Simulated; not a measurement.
SnH₄: frequency calculation

System: SnH₄.
Method: r2SCAN/def2-TZVP, RKS, core potentials def2-TZVP.

The geometry was optimised with r2SCAN/def2-TZVP.

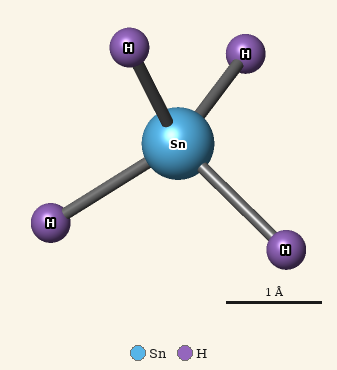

Figure 1. The structure as given in the input (ball-and-stick view, seen at a tilt). Sticks mark near contacts. Bond lengths as drawn: H–Sn 1.70 Å.

### The input
```yaml
crystal:
  periodic: [false, false, false]
  atoms:
    - {symbol: Sn, position_ang: [0.000007, -0.000002, 0.000007]}
    - {symbol: H, position_ang: [0.823100, -0.852763, 1.221993]}
    - {symbol: H, position_ang: [-1.562282, 0.403074, 0.542880]}
    - {symbol: H, position_ang: [-0.116582, -0.973758, -1.391442]}
    - {symbol: H, position_ang: [0.855756, 1.423430, -0.373448]}
basis:
  gaussian:
    orbitals: def2-TZVP
hamiltonian:
  xc: r2scan
phonons:
  temperatures: {t_min: 298.15, t_max: 298.15, t_step: 1}
```

Run as:
```bash
dft run job.yaml --threads 1 --pin off --max-ram 3480MiB --events-out events.jsonl --progress --plain --runs-dir runs
```

### Output
```
Functional definition: r2SCAN
  name "r2SCAN"
  parameter k0 = 0.174
  parameter k1 = 0.065
  parameter a1 = 4.9479
  exchange = r2scan_x(k0 = k0, k1 = k1, a1 = a1)
  correlation = r2scan_c
564 factors; their error is unknown
mean field evaluation 1: about -5897.4019 eV, gradient 1.2e1 eV
mean field evaluation 2: about -5897.7551 eV, gradient 6.5e0 eV
mean field evaluation 4: about -5897.8289 eV, gradient 3.8e-2 eV
mean field evaluation 8: about -5897.8272 eV, gradient 3.5e-3 eV
mean field -5897.82719057 eV, -216.7411515627 hartree, gradient 3.2e-5 eV, S^2 0.000000; 0 other end points of the search recorded, 0 dependent functions left out
the calculation of the forces begins
reference -5897.82720553 eV, -216.7411521124 hartree; 13, 13 occupied and 61, 61 virtual orbitals, 564 factors
these checks for a lower state are left out or cut short: stability, starts, cluster_reference, orbital_swaps, neighbouring_geometries, increment
564 factors; their error is unknown
mean field evaluation 16: about -5897.8271 eV, gradient 3.7e-6 eV
mean field -5897.82712545 eV, -216.7411491693 hartree, gradient 1.2e-6 eV, S^2 0.000000; 0 other end points of the search recorded, 0 dependent functions left out
[... from here on the field's lines of each further geometry are left out, up to the last ...]
the calculation of the forces begins
reference -5897.82719959 eV, -216.7411518942 hartree; 13, 13 occupied and 61, 61 virtual orbitals, 564 factors
these checks for a lower state are left out or cut short: stability, starts, cluster_reference, orbital_swaps, neighbouring_geometries, increment
564 factors; their error is unknown
mean field -5897.82718534 eV, -216.7411513704 hartree, gradient 4.9e-7 eV, S^2 0.000000; 0 other end points of the search recorded, 0 dependent functions left out
the calculation of the forces begins
reference -5897.82720030 eV, -216.7411519200 hartree; 13, 13 occupied and 61, 61 virtual orbitals, 564 factors
Total energy: -5897.82720553 eV, -216.7411521124 hartree
Atom 0 at     0.000007    -0.000002     0.000007 Å, force    -0.000026     0.000004    -0.000038 eV/Å
Atom 1 at     0.823100    -0.852763     1.221993 Å, force    -0.000124    -0.000023     0.000113 eV/Å
Atom 2 at    -1.562282     0.403074     0.542880 Å, force    -0.000006    -0.000005     0.000220 eV/Å
Atom 3 at    -0.116582    -0.973758    -1.391442 Å, force     0.000141     0.000024    -0.000151 eV/Å
Atom 4 at     0.855756     1.423430    -0.373448 Å, force     0.000015     0.000001    -0.000144 eV/Å
Dipole moment:     0.000007     0.000002     0.000010 e Å
Vibrations: 680.63 680.66 680.67 755.76 755.80 1945.95 1953.51 1953.53 1953.53 cm⁻¹, zero-point energy 0.704232 eV
```

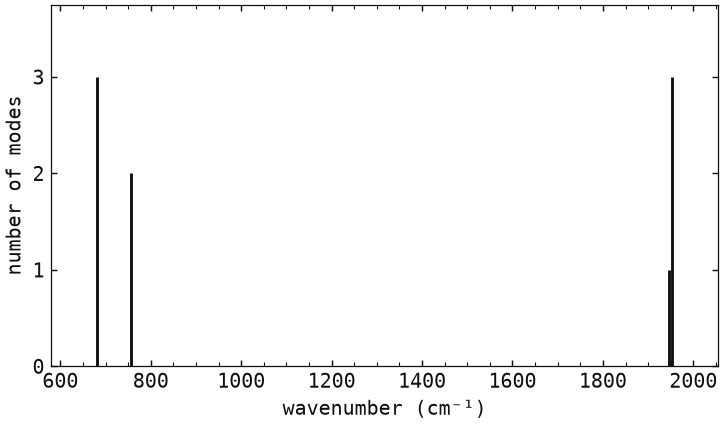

Figure 2. Harmonic vibrational wavenumbers from the force constants; neighbouring modes closer than 6 cm⁻¹ are counted in one stick. 9 modes from 681 to 1954 cm⁻¹, none imaginary.

### Key numbers

| quantity | value |
| --- | --- |
| outcome | converged |
| total energy | −216.741152 hartree |
| basis functions | 74 |
| largest force | 0.000 eV/Å |
| zero-point energy | 0.025880 hartree |
| dipole moment | 0.00 D |
| wavenumbers, lowest and highest | 681 and 1954 cm⁻¹ |
| hardware | 1 thread of Arm Neoverse V1, 24 GiB of memory available, shared host |
| wall time | 43 s |
| peak memory | 0.12 GiB |
